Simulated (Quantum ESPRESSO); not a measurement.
# CdSe (F-43m): a volume series of phonon spectra

Wanted: mode Grüneisen parameters of CdSe and a free-energy fit over volumes. The starting cell is a computed one from a database.

Main program and level: Quantum ESPRESSO 7.5; DFT PBE, scalar-relativistic, plane waves, GBRV ultrasoft pseudopotentials.

### 1. Starting point

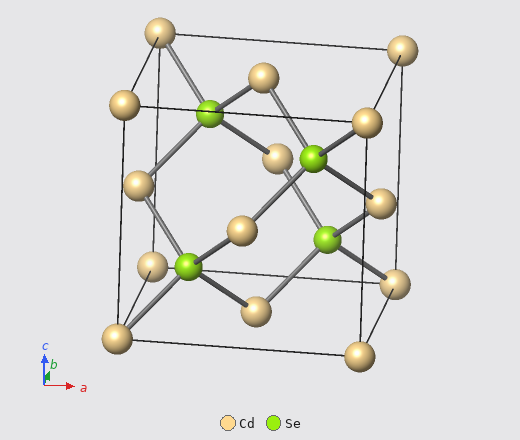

The cell as given, slightly off an axis (cadmium orange, selenium green). This picture shows the conventional cell, with its axes. Bonds to atoms that aren't drawn are left out. Some periodic images of atoms are drawn too.

### 2. Probe on a coarse mesh

A cheap single point shows whether the cell is a metal or an insulator and how far it is from rest; that sets the k-mesh and the occupations of what follows.

The input, probe.in:

```
&CONTROL
  calculation = 'scf'
  prefix      = 'x'
  outdir      = './tmp'
  pseudo_dir  = './pseudo'
  tprnfor     = .true.
  tstress     = .true.
  verbosity   = 'high'
/
&SYSTEM
  ibrav       = 0
  nat         = 2
  ntyp        = 2
  ecutwfc     = 40.0
  ecutrho     = 240.0
  occupations = 'smearing'
  smearing    = 'gaussian'
  degauss     = 0.01
/
&ELECTRONS
  conv_thr         = 1.0d-07
  mixing_beta      = 0.7
  electron_maxstep = 100
/
ATOMIC_SPECIES
 Cd    112.4140  Cd.upf
 Se     78.9710  Se.upf
CELL_PARAMETERS angstrom
     0.000000000    3.070271199    3.070271199
     3.070271199    0.000000000    3.070271199
     3.070271199    3.070271199    0.000000000
ATOMIC_POSITIONS crystal
 Cd     0.000000000   0.000000000   0.000000000
 Se     0.750000000   0.750000000   0.750000000
K_POINTS automatic
 6 6 6 0 0 0
```

Command:

```
> OMP_NUM_THREADS=1 mpirun -n 8 pw.x -nk 8 -in probe.in > probe.out
```

Log:

```text
Program PWSCF v.7.5

     This program is part of the open-source Quantum ESPRESSO suite
     for quantum simulation of materials; please cite
         "P. Giannozzi et al., J. Phys.:Condens. Matter 21 395502 (2009);
         "P. Giannozzi et al., J. Phys.:Condens. Matter 29 465901 (2017);
         "P. Giannozzi et al., J. Chem. Phys. 152 154105 (2020);
     in publications or presentations arising from this work. More details at

     Message from routine setup:
     using ibrav=0 with symmetry is DISCOURAGED, use correct ibrav instead

     G-vector sticks info
     --------------------
     sticks:   dense  smooth     PW     G-vecs:    dense   smooth      PW
     Sum        1111     745    223                24357    13371    2229

     Using Slab Decomposition

     bravais-lattice index     =            0
     lattice parameter (alat)  =       8.2052  a.u.
     unit-cell volume          =     390.6221 (a.u.)^3
     number of atoms/cell      =            2
     number of atomic types    =            2
     number of electrons       =        18.00
     number of Kohn-Sham states=           13
     kinetic-energy cutoff     =      40.0000  Ry
     charge density cutoff     =     240.0000  Ry
     scf convergence threshold =      1.0E-07
     mixing beta               =       0.7000
     number of iterations used =            8  plain     mixing
     Exchange-correlation= SLA  PW   PBE  PBE
                           (   1   4   3   4   0   0   0)

     celldm(1)=   8.205227  celldm(2)=   0.000000  celldm(3)=   0.000000
     celldm(4)=   0.000000  celldm(5)=   0.000000  celldm(6)=   0.000000

     crystal axes: (cart. coord. in units of alat)
               a(1) = (   0.000000   0.707107   0.707107 )
               a(2) = (   0.707107   0.000000   0.707107 )
               a(3) = (   0.707107   0.707107   0.000000 )

     reciprocal axes: (cart. coord. in units 2 pi/alat)
               b(1) = ( -0.707107  0.707107  0.707107 )
               b(2) = (  0.707107 -0.707107  0.707107 )
               b(3) = (  0.707107  0.707107 -0.707107 )

     PseudoPot. # 1 for Cd read from file:
     ./pseudo/Cd.upf
     Pseudo is Ultrasoft + core correction, Zval = 12.0
     Using radial grid of  889 points,  6 beta functions with:
                l(1) =   0
                l(2) =   0
                l(3) =   1
                l(4) =   1
                l(5) =   2
                l(6) =   2
     Q(r) pseudized with  6 coefficients,  rinner =    1.000   1.000   1.000
                                                       1.000   1.000

     PseudoPot. # 2 for Se read from file:
     ./pseudo/Se.upf
     Pseudo is Ultrasoft + core correction, Zval =  6.0
     Using radial grid of  877 points,  6 beta functions with:
                l(1) =   0
                l(2) =   0
                l(3) =   1
                l(4) =   1
                l(5) =   2
                l(6) =   2
     Q(r) pseudized with  8 coefficients,  rinner =    1.300   1.300   1.300
                                                       1.300   1.300

     atomic species   valence    mass     pseudopotential
     Cd               12.00   112.41400     Cd( 1.00)
     Se                6.00    78.97100     Se( 1.00)

     24 Sym. Ops. (no inversion) found

                                    s                        frac. trans.

      isym =  1     identity

 cryst.   s( 1) = (     1          0          0      )
                  (     0          1          0      )
                  (     0          0          1      )

 cart.    s( 1) = (  1.0000000 -0.0000000  0.0000000 )
                  ( -0.0000000  1.0000000  0.0000000 )
                  ( -0.0000000  0.0000000  1.0000000 )

      isym =  2     180 deg rotation - cart. axis [0,0,1]

 cryst.   s( 2) = (     0          1         -1      )
                  (     1          0         -1      )
                  (     0          0         -1      )

 cart.    s( 2) = ( -1.0000000  0.0000000  0.0000000 )
                  (  0.0000000 -1.0000000  0.0000000 )
                  (  0.0000000 -0.0000000  1.0000000 )

      isym =  3     180 deg rotation - cart. axis [0,1,0]

 cryst.   s( 3) = (     0         -1          1      )
                  (     0         -1          0      )
                  (     1         -1          0      )

 cart.    s( 3) = ( -1.0000000 -0.0000000 -0.0000000 )
                  (  0.0000000  1.0000000 -0.0000000 )
                  (  0.0000000  0.0000000 -1.0000000 )

      isym =  4     180 deg rotation - cart. axis [1,0,0]

 cryst.   s( 4) = (    -1          0          0      )
                  (    -1          0          1      )
                  (    -1          1          0      )

 cart.    s( 4) = (  1.0000000  0.0000000 -0.0000000 )
                  ( -0.0000000 -1.0000000 -0.0000000 )
                  ( -0.0000000 -0.0000000 -1.0000000 )

      isym =  5     120 deg rotation - cart. axis [-1,-1,-1]

 cryst.   s( 5) = (     0          0          1      )
[...]
cart.    s( 5) = (  0.0000000  1.0000000 -0.0000000 )
[...]
isym =  6     120 deg rotation - cart. axis [-1,1,1]

 cryst.   s( 6) = (     1         -1          0      )
[...]
cart.    s( 6) = ( -0.0000000 -1.0000000 -0.0000000 )
[...]
isym =  7     120 deg rotation - cart. axis [1,1,-1]

 cryst.   s( 7) = (    -1          1          0      )
[...]
cart.    s( 7) = ( -0.0000000  1.0000000  0.0000000 )
[...]
isym =  8     120 deg rotation - cart. axis [1,-1,1]

 cryst.   s( 8) = (     0          0         -1      )
[...]
cart.    s( 8) = (  0.0000000 -1.0000000  0.0000000 )
[...]
isym =  9     120 deg rotation - cart. axis [1,1,1]

 cryst.   s( 9) = (     0          1          0      )
[...]
cart.    s( 9) = ( -0.0000000  0.0000000  1.0000000 )
[...]
isym = 10     120 deg rotation - cart. axis [-1,1,-1]

 cryst.   s(10) = (    -1          0          1      )
[...]
cart.    s(10) = (  0.0000000 -0.0000000  1.0000000 )
[...]
isym = 11     120 deg rotation - cart. axis [1,-1,-1]

 cryst.   s(11) = (     1          0         -1      )
[...]
cart.    s(11) = (  0.0000000  0.0000000 -1.0000000 )
[...]
isym = 12     120 deg rotation - cart. axis [-1,-1,1]

 cryst.   s(12) = (     0         -1          0      )
[...]
-7.3583  -2.7899  -2.7899  -2.7708  -2.5139  -2.4851   3.2982   4.4537
     4.4537   7.3623   9.8516  11.7129  11.7129

     occupation numbers
     1.0000   1.0000   1.0000   1.0000   1.0000   1.0000   1.0000   1.0000
     1.0000   0.0000   0.0000   0.0000   0.0000

          k = 0.3536 0.1179-0.1179 (  1663 PWs)   bands (ev):

    -7.2118  -2.7583  -2.7379  -2.6000  -2.4731  -2.4731   2.0165   3.9803
     4.0605   8.1502   9.8743  11.7173  12.2488

     occupation numbers
     1.0000   1.0000   1.0000   1.0000   1.0000   1.0000   1.0000   1.0000
     1.0000   0.0000   0.0000   0.0000   0.0000

          k =-0.2357-0.4714 0.4714 (  1669 PWs)   bands (ev):

    -7.0936  -2.7389  -2.7172  -2.5182  -2.4724  -2.2081   0.9737   3.4826
     3.9689   8.2740  10.5803  12.1068  12.1471

     occupation numbers
     1.0000   1.0000   1.0000   1.0000   1.0000   1.0000   1.0000   1.0000
     1.0000   0.0000   0.0000   0.0000   0.0000

          k =-0.1179-0.3536 0.3536 (  1664 PWs)   bands (ev):

    -7.1230  -2.7395  -2.7363  -2.4994  -2.4985  -2.2858   1.2251   3.3545
     4.2490   8.2885  10.8621  11.7143  11.8577

     occupation numbers
     1.0000   1.0000   1.0000   1.0000   1.0000   1.0000   1.0000   1.0000
     1.0000   0.0000   0.0000   0.0000   0.0000

          k = 0.0000-0.2357 0.2357 (  1664 PWs)   bands (ev):

[...]
occupation numbers
[...]
k = 0.4714 0.0000-0.0000 (  1668 PWs)   bands (ev):

[...]
occupation numbers
[...]
k =-0.1179-0.5893 0.5893 (  1674 PWs)   bands (ev):

[...]
occupation numbers
[...]
k =-0.0000-0.4714 0.4714 (  1668 PWs)   bands (ev):

[...]
occupation numbers
[...]
k =-0.7071 0.0000 0.0000 (  1660 PWs)   bands (ev):

    -7.0089  -2.6634  -2.6028  -2.6028  -2.4442  -2.1642   1.0143   3.2083
     3.2083   8.1710   8.7095  13.9337  15.0163

     occupation numbers
     1.0000   1.0000   1.0000   1.0000   1.0000   1.0000   1.0000   1.0000
     1.0000   0.0000   0.0000   0.0000   0.0000

          k =-0.2357-0.4714 0.7071 (  1669 PWs)   bands (ev):

    -7.0954  -2.7087  -2.7007  -2.5597  -2.4738  -2.2736   1.4252   3.0650
     3.7748   9.0488   9.8528  11.2724  13.3452

     occupation numbers
     1.0000   1.0000   1.0000   1.0000   1.0000   1.0000   1.0000   1.0000
     1.0000   0.0000   0.0000   0.0000   0.0000

          k =-0.1179-0.3536 0.5893 (  1670 PWs)   bands (ev):

    -7.0375  -2.7019  -2.6767  -2.5270  -2.4878  -2.1005   1.0719   2.7561
     3.4978   9.2999  10.3156  11.4840  13.4176

     occupation numbers
     1.0000   1.0000   1.0000   1.0000   1.0000   1.0000   1.0000   1.0000
     1.0000   0.0000   0.0000   0.0000   0.0000

          k =-0.7071 0.2357 0.0000 (  1668 PWs)   bands (ev):

    -7.0094  -2.6693  -2.6528  -2.5561  -2.4726  -2.0768   1.0831   2.9335
     2.9505   9.3665   9.5184  12.4723  12.9815

     occupation numbers
     1.0000   1.0000   1.0000   1.0000   1.0000   1.0000   1.0000   1.0000
     1.0000   0.0000   0.0000   0.0000   0.0000

     the Fermi energy is     5.2642 ev

!    total energy              =    -158.41715392 Ry
     estimated scf accuracy    <       0.00000001 Ry
     smearing contrib. (-TS)   =      -0.00000231 Ry
     internal energy E=F+TS    =    -158.41715161 Ry

     The total energy is F=E-TS. E is the sum of the following terms:
     one-electron contribution =     -42.50280808 Ry
     hartree contribution      =      34.26628142 Ry
     xc contribution           =     -69.10870640 Ry
     ewald contribution        =     -81.07191855 Ry

     convergence has been achieved in   7 iterations

     negative rho (up, down):  2.285E-02 0.000E+00

     Forces acting on atoms (cartesian axes, Ry/au):

     atom    1 type  1   force =     0.00000000    0.00000000   -0.00000000
     atom    2 type  2   force =     0.00000000    0.00000000   -0.00000000
     The non-local contrib.  to forces
     atom    1 type  1   force =    -0.00000000   -0.00000000    0.00000000
     atom    2 type  2   force =     0.00000000    0.00000000   -0.00000000
     The ionic contribution  to forces
     atom    1 type  1   force =     0.00000000    0.00000000    0.00000000
     atom    2 type  2   force =    -0.00000000    0.00000000    0.00000000
     The local contribution  to forces
     atom    1 type  1   force =     0.00000000   -0.00000000    0.00000000
     atom    2 type  2   force =    -0.00000000   -0.00000000   -0.00000000
     The core correction contribution to forces
     atom    1 type  1   force =     0.00000000    0.00000000   -0.00000000
     atom    2 type  2   force =     0.00000000   -0.00000000   -0.00000000
     The Hubbard contrib.    to forces
     atom    1 type  1   force =     0.00000000    0.00000000    0.00000000
     atom    2 type  2   force =     0.00000000    0.00000000    0.00000000
     The SCF correction term to forces
     atom    1 type  1   force =     0.00000000   -0.00000000   -0.00000000
     atom    2 type  2   force =     0.00000000    0.00000000   -0.00000000

     Total force =     0.000000     Total SCF correction =     0.000000

     Computing stress (Cartesian axis) and pressure

     negative rho (up, down):  2.285E-02 0.000E+00
          total   stress  (Ry/bohr**3)                   (kbar)     P=       13.06
   0.00008880  -0.00000000   0.00000000           13.06       -0.00        0.00
   0.00000000   0.00008880  -0.00000000            0.00       13.06       -0.00
  -0.00000000  -0.00000000   0.00008880           -0.00       -0.00       13.06

     kinetic stress (kbar)   8568.97      0.00      0.00
                                0.00   8568.97     -0.00
                                0.00      0.00   8568.97

     local   stress (kbar)   -134.89     -0.00     -0.00
                               -0.00   -134.89     -0.00
                               -0.00     -0.00   -134.89

     nonloc. stress (kbar)    920.78     -0.00     -0.00
                               -0.00    920.78      0.00
                               -0.00      0.00    920.78

     hartree stress (kbar)   4301.47      0.00     -0.00
                                0.00   4301.47     -0.00
                               -0.00     -0.00   4301.47

     exc-cor stress (kbar)  15291.77      0.00     -0.00
                                0.00  15291.77      0.00
                               -0.00      0.00  15291.77

     corecor stress (kbar) -18758.03     -0.00      0.00
                               -0.00 -18758.03     -0.00
                                0.00     -0.00 -18758.03

     ewald   stress (kbar) -10177.01      0.00     -0.00
                                0.00 -10177.01      0.00
                               -0.00      0.00 -10177.01

     hubbard stress (kbar)      0.00      0.00      0.00
                                0.00      0.00      0.00
                                0.00      0.00      0.00

     DFT-D   stress (kbar)      0.00      0.00      0.00
[...]
XDM     stress (kbar)      0.00      0.00      0.00
[...]
dft-nl  stress (kbar)      0.00      0.00      0.00
                                0.00      0.00      0.00
                                0.00      0.00      0.00

     TS-vdW  stress (kbar)      0.00      0.00      0.00
                                0.00      0.00      0.00
                                0.00      0.00      0.00

     MDB     stress (kbar)      0.00      0.00      0.00
                                0.00      0.00      0.00
                                0.00      0.00      0.00

     3D-RISM stress (kbar)      0.00      0.00      0.00
                                0.00      0.00      0.00
                                0.00      0.00      0.00

     Writing all to output data dir ./tmp/x.save/ :
     XML data file, charge density, pseudopotentials, collected wavefunctions

   JOB DONE.
```

Elapsed: 4 s, on 8 MPI ranks of Arm Neoverse N1, shared host.

Numbers from this step:

```
volume per atom   : 28.94 Å³
pressure          : 1.306 GPa
gap on the k-mesh : 0.5201 eV
```

The start is under 1.3 GPa at this level and looks like an insulator or semiconductor on this mesh.

(Continued in part 2 of 9.)

[Logs are printed without paths, hosts, clocks, repeated set-up lines and the standing remarks that a program may print on its own settings, such as how far it seeks lower states.]

[Hosts, paths, dates, database ids (printed as entryN), source tags and the programs' standing remarks are cut or masked in the printed files.]

[A step with changed settings may run another functional than the one named; its input shows which.]

[Of the runs on displaced cells, only some may be shown.]
